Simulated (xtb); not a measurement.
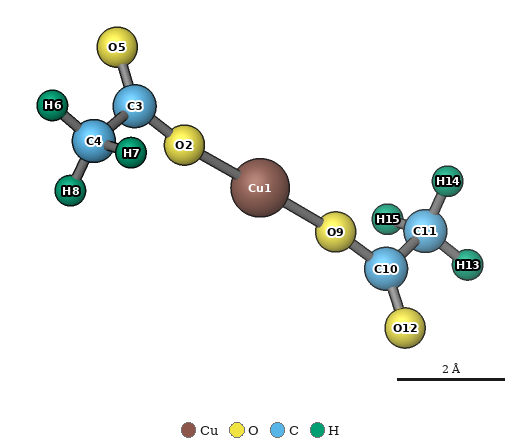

The structure as given in the input (ball-and-stick view, seen at a tilt; atoms are numbered from 1 in the order of the input). Sticks mark near contacts.

## C4H6CuO4 (charge −1): calculation of the molecule and its ions

C4H6CuO4, charge −1, computed with GFN1-xTB (xtb 6.7.1).

The geometry was optimised with GFN1-xTB.

**The input (input.xyz)**
```
15
C4H6CuO4
Cu    -0.00817    -0.01903    -0.00073
O      0.18086     0.91930     1.60186
C      0.34745     1.75064     2.55640
C      0.23016     1.10802     3.95898
O      0.57766     2.94432     2.46594
H      0.38664     1.85893     4.73114
H      0.97463     0.31870     4.05229
H     -0.75968     0.66663     4.06598
O     -0.20063    -0.98653    -1.58308
C     -0.35892    -1.77737    -2.57270
C     -0.21893    -1.08191    -3.94785
O     -0.59811    -2.97208    -2.53214
H     -0.36309    -1.80305    -4.75022
H      0.77231    -0.63705    -4.02257
H     -0.96221    -0.28951    -4.02327
```

Hardware: 1 thread of Intel Xeon @ 2.70GHz, 189 GiB of memory available, shared host.

Launched with:
```bash
xtb --gfn1 --vipea --acc 10 -c -1 -- input.xyz > xtb.out
```

**Output**
```
* xtb version 6.7.1
   ID    Z sym.   atoms
    1   29 Cu     1
    2    8 O      2, 5, 9, 12
    3    6 C      3, 4, 10, 11
    4    1 H      6-8, 13-15

           -------------------------------------------------
          |                Calculation Setup                |
           -------------------------------------------------

          program call               : xtb --gfn1 --vipea --acc 10 -c -1 -- input.xyz
          coordinate file            : input.xyz
          omp threads                :                     1

########################################################################
[WARNING] Please study the warnings concerning your input carefully
-1- prog_main_parseArguments: The use of '--gfn1' is discouraged, please use '--gfn 1' next time
########################################################################

           -------------------------------------------------
          |                 G F N 1 - x T B                 |
           -------------------------------------------------

      * Hamiltonian:
        H0-scaling (s, p, d)           1.850000    2.250000    2.000000
        zeta-weighting                 0.000000
      * Dispersion:
        s8                             2.400000
        a1                             0.630000
        a2                             5.000000
        s9                             0.000000
      * Repulsion:
        kExp                           1.500000
        rExp                           1.000000
      * Coulomb:
        alpha                          2.000000
        third order                    atomic
        anisotropic                    false
      * Halogen bond correction:
        rad-scale                      1.300000
        damping                        0.440000

          ...................................................
          :                      SETUP                      :
          :.................................................:
          :  # basis functions                  54          :
          :  # atomic orbitals                  53          :
          :  # shells                           31          :
          :  # electrons                        58          :
          :  # halogen bonds                     0          :
          :  max. iterations                   250          :
          :  Hamiltonian                  GFN1-xTB          :
          :  restarted?                      false          :
          :  GBSA solvation                  false          :
          :  PC potential                    false          :
          :  electronic temp.          300.0000000     K    :
          :  accuracy                   10.0000000          :
          :  -> integral cutoff          0.2000000E+02      :
          :  -> integral neglect         0.1000000E-06      :
          :  -> SCF convergence          0.1000000E-04 Eh   :
          :  -> wf. convergence          0.2000000E-03 e    :
          :  Broyden damping             0.4000000          :
          :  net charge                         -1          :
          :  unpaired electrons                  0          :
          ...................................................

 iter      E             dE          RMSdq      gap      omega  full diag
   1    -35.3434297 -0.353434E+02  0.973E+00    5.91       0.0  T
   2    -35.5915109 -0.248081E+00  0.568E+00    4.10       1.0  T
   3    -35.5913034  0.207459E-03  0.233E+00    4.45       1.0  T
   4    -35.6023969 -0.110935E-01  0.162E-01    4.15       1.0  T
   5    -35.6026869 -0.289957E-03  0.538E-02    4.23       1.0  T
   6    -35.6027230 -0.361183E-04  0.346E-03    4.22       7.5  T
   7    -35.6027231 -0.841329E-07  0.802E-04    4.22      32.2  T
   8    -35.6027231  0.112554E-08  0.530E-04    4.22      48.7  T

   *** convergence criteria satisfied after 8 iterations ***

         #    Occupation            Energy/Eh            Energy/eV
      -------------------------------------------------------------
         1        2.0000           -0.6383763             -17.3711
       ...           ...                  ...                  ...
        23        2.0000           -0.2958404              -8.0502
        24        2.0000           -0.2932129              -7.9787
        25        2.0000           -0.2585982              -7.0368
        26        2.0000           -0.2585980              -7.0368
        27        2.0000           -0.2531276              -6.8880
        28        2.0000           -0.2496741              -6.7940
        29        2.0000           -0.2433212              -6.6211 (HOMO)
        30                         -0.0882308              -2.4009 (LUMO)
        31                         -0.0727539              -1.9797
        32                         -0.0094072              -0.2560
        33                         -0.0069704              -0.1897
        34                          0.0251501               0.6844
       ...                                ...                  ...
        53                          0.8811062              23.9761
      -------------------------------------------------------------
                  HL-Gap            0.1550905 Eh            4.2202 eV
             Fermi-level           -0.1657760 Eh           -4.5110 eV

 SCC (total)                   0 d,  0 h,  0 min,  0.015 sec
 SCC setup                      ...        0 min,  0.000 sec (  1.088%)
 Dispersion                     ...        0 min,  0.000 sec (  0.334%)
 classical contributions        ...        0 min,  0.000 sec (  0.150%)
 integral evaluation            ...        0 min,  0.003 sec ( 22.939%)
 iterations                     ...        0 min,  0.005 sec ( 30.008%)
 molecular gradient             ...        0 min,  0.007 sec ( 44.110%)
 printout                       ...        0 min,  0.000 sec (  1.297%)

         :::::::::::::::::::::::::::::::::::::::::::::::::::::
         ::                     SUMMARY                     ::
         :::::::::::::::::::::::::::::::::::::::::::::::::::::
         :: total energy             -35.362103234566 Eh    ::
         :: gradient norm              0.000174577726 Eh/a0 ::
         :: HOMO-LUMO gap              4.220226206312 eV    ::
         ::.................................................::
         :: SCC energy               -35.602723069378 Eh    ::
         :: -> electrostatic           0.286952315336 Eh    ::
         :: repulsion energy           0.245337576512 Eh    ::
         :: dispersion energy         -0.004717741700 Eh    ::
         :: halogen bond corr.         0.000000000000 Eh    ::
         :: add. restraining           0.000000000000 Eh    ::
         :: total charge              -1.000000000000 e     ::
         :::::::::::::::::::::::::::::::::::::::::::::::::::::

           -------------------------------------------------
          |        vertical delta SCC IP calculation        |
           -------------------------------------------------

 iter      E             dE          RMSdq      gap      omega  full diag
   1    -35.2368936 -0.352369E+02  0.220E+00    4.22       0.0  T
   2    -35.2570573 -0.201637E-01  0.762E-01    4.96       1.0  T
   3    -35.2568155  0.241772E-03  0.750E-01    4.76       1.0  T
   4    -35.2596623 -0.284683E-02  0.217E-01    4.92       1.0  T
   5    -35.2595288  0.133500E-03  0.334E-01    4.81       1.0  T
   6    -35.2605281 -0.999320E-03  0.106E-01    4.86       1.0  T
   7    -35.2606242 -0.960631E-04  0.419E-02    4.87       1.0  T
   8    -35.2606469 -0.227423E-04  0.442E-03    4.88       5.8  T
   9    -35.2606474 -0.415833E-06  0.295E-03    4.88       8.7  T
  10    -35.2606470  0.390296E-06  0.644E-03    4.88       4.0  T
  11    -35.2606475 -0.520720E-06  0.112E-03    4.88      23.1  T
  12    -35.2606475 -0.162704E-07  0.141E-04    4.88     182.9  T
     SCC iter.                  ...        0 min,  0.006 sec
     gradient                   ...        0 min,  0.007 sec
------------------------------------------------------------------------
empirical IP shift (eV):    4.8455
delta SCC IP (eV):    4.4628
------------------------------------------------------------------------
           -------------------------------------------------
          |        vertical delta SCC EA calculation        |
           -------------------------------------------------

 iter      E             dE          RMSdq      gap      omega  full diag
   1    -35.5619627 -0.355620E+02  0.203E+00    0.53       0.0  T
   2    -35.5900027 -0.280399E-01  0.122E+00    0.54       1.0  T
   3    -35.5885657  0.143699E-02  0.607E-01    0.51       1.0  T
   4    -35.5287728  0.597928E-01  0.119E+00    0.79       1.0  T
   5    -35.5937723 -0.649995E-01  0.172E-01    0.50       1.0  T
   6    -35.5920291  0.174327E-02  0.194E-01    0.50       1.0  T
   7    -35.5937338 -0.170472E-02  0.577E-02    0.50       1.0  T
   8    -35.5938623 -0.128538E-03  0.274E-02    0.50       1.0  T
   9    -35.5938958 -0.334773E-04  0.108E-02    0.50       2.4  T
  10    -35.5939017 -0.593355E-05  0.308E-04    0.50      83.8  T
  11    -35.5939017  0.596280E-09  0.128E-04    0.50     202.3  T
     SCC iter.                  ...        0 min,  0.005 sec
     gradient                   ...        0 min,  0.007 sec
------------------------------------------------------------------------
empirical EA shift (eV):    4.8455
delta SCC EA (eV):   -5.0855
------------------------------------------------------------------------
           -------------------------------------------------
          |                Property Printout                |
           -------------------------------------------------

    * Orbital Energies and Occupations

         #    Occupation            Energy/Eh            Energy/eV
      -------------------------------------------------------------
         1        2.0000           -0.4484539             -12.2031
       ...           ...                  ...                  ...
        18        2.0000           -0.2174985              -5.9184
        19        2.0000           -0.1550423              -4.2189
        20        2.0000           -0.1524474              -4.1483
        21        2.0000           -0.1462719              -3.9803
        22        2.0000           -0.1437333              -3.9112
        23        2.0000           -0.1137603              -3.0956
        24        2.0000           -0.1095541              -2.9811
        25        2.0000           -0.0991569              -2.6982
        26        2.0000           -0.0991565              -2.6982
        27        2.0000           -0.0914383              -2.4882
        28        2.0000           -0.0873073              -2.3758
        29        2.0000           -0.0812792              -2.2117
        30        0.9999            0.1049860               2.8568 (HOMO)
        31        0.0001            0.1234070               3.3581 (LUMO)
        32                          0.1363631               3.7106
        33                          0.1376641               3.7460
        34                          0.1915537               5.2124
        35                          0.1968240               5.3559
        36                          0.1969828               5.3602
        37                          0.1992907               5.4230
        38                          0.2002830               5.4500
        39                          0.2095032               5.7009
        40                          0.2270877               6.1794
        41                          0.4130289              11.2391
       ...                                ...                  ...
        53                          1.0778283              29.3292
      -------------------------------------------------------------
                  HL-Gap            0.0184210 Eh            0.5013 eV
             Fermi-level            0.0630250 Eh            1.7150 eV

  Mulliken/CM5 charges         n(s)   n(p)   n(d)
     1Cu    0.02190  0.18649   0.405  0.697  9.876
     2O    -0.56668 -0.68432   1.657  4.910  0.000
     3C     0.48459  0.53880   0.906  2.610  0.000
     4C    -0.14924 -0.28915   1.017  3.132  0.000
     5O    -0.72841 -0.77185   1.737  4.991  0.000
     6H    -0.02311  0.03217   1.023  0.000  0.000
     7H    -0.01417  0.04053   1.014  0.000  0.000
     8H    -0.01426  0.04041   1.014  0.000  0.000
     9O    -0.56608 -0.68409   1.656  4.910  0.000
    10C     0.48457  0.53882   0.906  2.610  0.000
    11C    -0.14956 -0.28948   1.017  3.133  0.000
    12O    -0.72883 -0.77224   1.738  4.991  0.000
    13H    -0.02322  0.03207   1.023  0.000  0.000
    14H    -0.01375  0.04092   1.014  0.000  0.000
    15H    -0.01376  0.04091   1.014  0.000  0.000

Wiberg/Mayer (AO) data.
largest (>0.10) Wiberg bond orders for each atom

 ---------------------------------------------------------------------------
     #   Z sym  total        # sym  WBO       # sym  WBO       # sym  WBO
 ---------------------------------------------------------------------------
     1  29 Cu   1.730 --     9 O    0.740     2 O    0.738
     2   8 O    2.106 --     3 C    1.176     1 Cu   0.738     5 O    0.111
     3   6 C    3.620 --     5 O    1.426     2 O    1.176     4 C    0.909
     4   6 C    3.963 --     6 H    0.991     7 H    0.983     8 H    0.983
                             3 C    0.909
     5   8 O    1.650 --     3 C    1.426     2 O    0.111
     6   1 H    1.025 --     4 C    0.991
     7   1 H    1.015 --     4 C    0.983
     8   1 H    1.014 --     4 C    0.983
     9   8 O    2.108 --    10 C    1.175     1 Cu   0.740    12 O    0.110
    10   6 C    3.620 --    12 O    1.426     9 O    1.175    11 C    0.910
    11   6 C    3.963 --    13 H    0.991    15 H    0.983    14 H    0.983
                            10 C    0.910
    12   8 O    1.650 --    10 C    1.426     9 O    0.110
    13   1 H    1.025 --    11 C    0.991
    14   1 H    1.014 --    11 C    0.983
    15   1 H    1.014 --    11 C    0.983
 ---------------------------------------------------------------------------

Topologies differ in total number of bonds
Writing topology from bond orders to xtbtopo.mol

 dipole moment from electron density (au)
     X       Y       Z
   0.0399   0.0869   0.0586  total (Debye):    0.285

           -------------------------------------------------
          | TOTAL ENERGY              -35.353281897691 Eh   |
          | GRADIENT NORM               0.147644865675 Eh/α |
          | HOMO-LUMO GAP               0.501262115383 eV   |
           -------------------------------------------------

------------------------------------------------------------------------
------------------------------------------------------------------------
 total:
 *  cpu-time:     0 d,  0 h,  0 min,  0.055 sec
 * ratio c/w:     0.999 speedup
 SCF:
 *  cpu-time:     0 d,  0 h,  0 min,  0.047 sec
 * ratio c/w:     0.998 speedup
```

**Standard error**
```
normal termination of xtb
```

**Key numbers**

```csv
quantity,value
outcome,converged
electrons treated,58
total energy,−35.362103 hartree
dispersion energy,−0.004718 hartree
basis functions,54
peak memory,0.071 GiB
```

**Remarks**

Settings chosen away from the usual ones: method = gfn1-xtb; task = vipea; x = {"accuracy": 10}; geo = {"prev": "A"}. These settings are looser than, or depart from, a standard set-up, so the numbers are not reference values for this system.
